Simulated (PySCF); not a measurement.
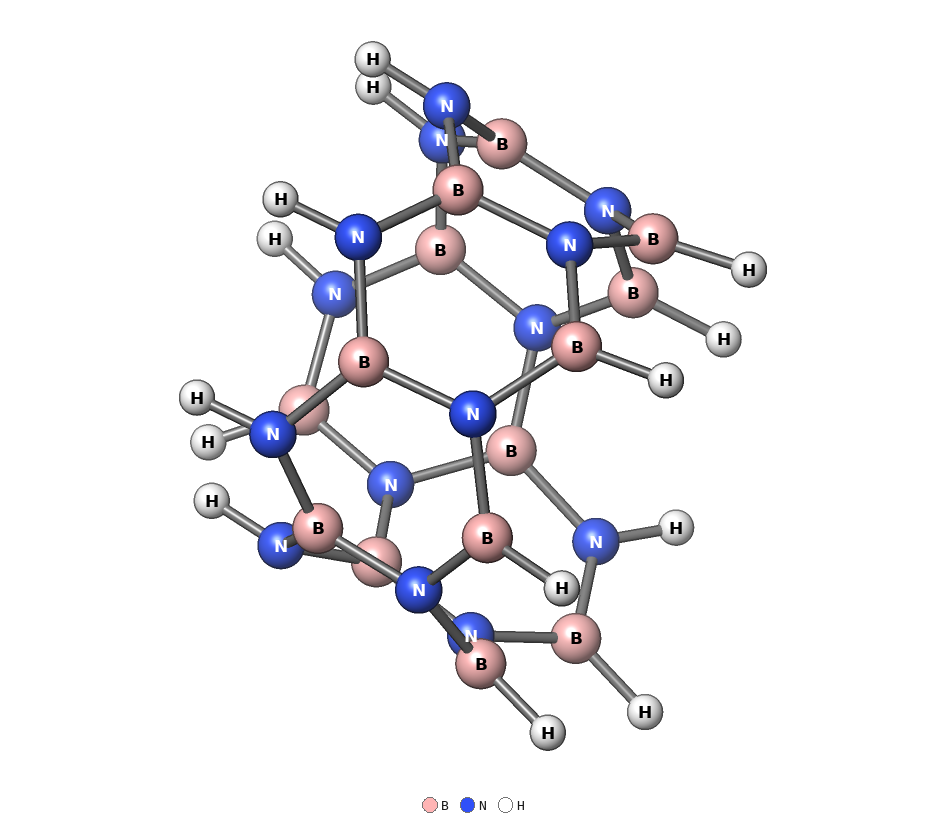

Computed geometry: GFN2-xTB optimisation. No frequency run is at hand to confirm it as a minimum. Method: B3LYP/6-31G*, gas phase (PySCF 2.14.0). Excitations: vertical, linear response.

What is the HOMO–LUMO gap?

Answer. 5.97 eV.

Give the lowest vertical singlet excitation at this level.

Answer. 5.23 eV.

Estimate the dipole moment.

Answer. 7.00 D.

Give the mean static polarisability at this level.

Answer. 209.9 bohr³.

The geometry is semi-empirical. Around B such bond lengths and angles can be off by a tenth of an ångström or more and by several degrees, and values that hang on the shape move with them.

Time and hardware: the TDDFT B3LYP/6-31G* run behind this (42 atoms in its input) took 77 s of wall time on 2 threads of Arm Neoverse V1, with a peak memory of 1.3 GiB. The host was shared with other jobs.
